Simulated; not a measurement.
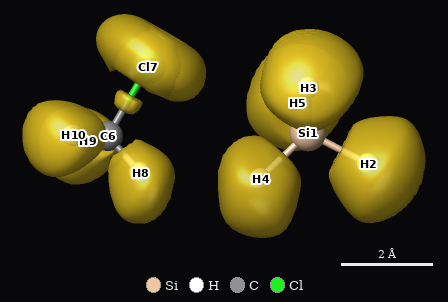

Figure 1: SiH4···CH3Cl (SMILES [SiH4].CCl). Isosurface of the electron localisation function at 0.8 (yellow), seen at a tilt. Only the valence region is drawn (cores and ρ < 0.01 e/Å³ removed).

Geometry: rigid move from PBE0-D4/def2-TZVP.

Level of theory: RKS PBE0-D4/def2-TZVPPD.

```yaml
atoms:
  - { symbol: Si, position_ang: [-0.2271, -0.0098, -2.0668] }
  - { symbol: H, position_ang: [-0.7240, -0.5838, -3.3452] }
  - { symbol: H, position_ang: [1.2221, 0.2796, -2.1916] }
  - { symbol: H, position_ang: [-0.4529, -1.0032, -0.9851] }
  - { symbol: H, position_ang: [-0.9762, 1.2352, -1.7686] }
  - { symbol: C, position_ang: [0.1884, -0.0879, 2.3336] }
  - { symbol: Cl, position_ang: [0.9543, 1.1859, 1.3657] }
  - { symbol: H, position_ang: [-0.1355, -0.8816, 1.6641] }
  - { symbol: H, position_ang: [-0.6651, 0.3391, 2.8551] }
  - { symbol: H, position_ang: [0.9175, -0.4663, 3.0462] }
```

Question: Identify the bonds, lone pairs and shells in this picture.

Answer: The ELF exceeds this value in one region between bonded C–Cl atoms (shared pairs), seven regions around hydrogen nuclei and one ring or bowl of non-bonding electrons around Cl.

Values along some short contacts:
Si1···Cl7 (3.82 Å): the ELF dips to about 0 between them (a non-bonded, intermolecular contact). C–Cl (1.77 Å): the ELF peaks at about 0.85 between the atoms (localised, covalent bonding).

Time and hardware: the PBE0-D4/def2-TZVPPD run behind this (10 atoms in its input) took 1.7 s on 4 threads of Intel Xeon Platinum 8581C. Command: `dft run in.yaml --threads 4 --pin off --events-out ev --progress --plain --max-ram 9574MiB`. The host was shared, and the program was a development build.
